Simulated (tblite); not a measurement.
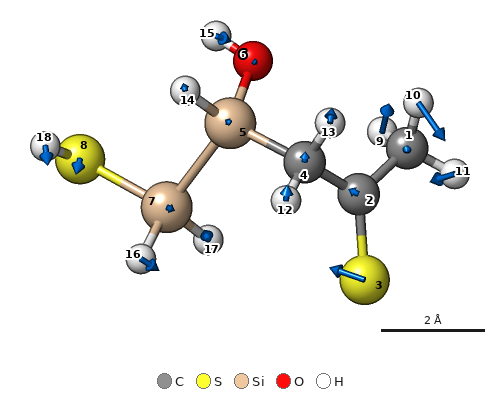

This is a relaxation of C3H10OS2Si2. The starting structure is drawn; blue arrows show the displacements, at their true length. The two geometries are superimposed by the best rigid fit.

The picture is a ball-and-stick view, seen face on.

Computed with GFN2-xTB geometry optimisation, gas phase (tblite 0.8.0). 

> What did the optimiser do to the structure, and how much energy did it gain?

The energy falls by 0.460 eV in 126 geometry steps. H10 moves most after the best rigid fit: 0.96 Å. Largest moves by element: H 0.96 Å, S 0.80 Å, C 0.23 Å, Si 0.18 Å, O 0.11 Å. Among the contacts that change: S3–Si7 4.222 → 3.270 Å, C4–Si5 1.851 → 1.928 Å, C2–C4 1.517 → 1.463 Å, C2–S3 1.687 → 1.638 Å. Bond angles that change, for instance: C4–Si5–O6 112.5° → 101.5°, Si7–Si5–H14 107.9° → 117.8°, S8–Si7–H17 108.4° → 98.6°. Among other motions, groups turn about C1–C2 by about 30°, C2–C4 by about 25°.

Run time: the GFN2-xTB geometry optimisation behind this (18 atoms in its input) took 2.5 s of wall time on one thread of Arm Neoverse N1, with a peak memory of 0.18 GiB. The host was shared, so the time is rough.
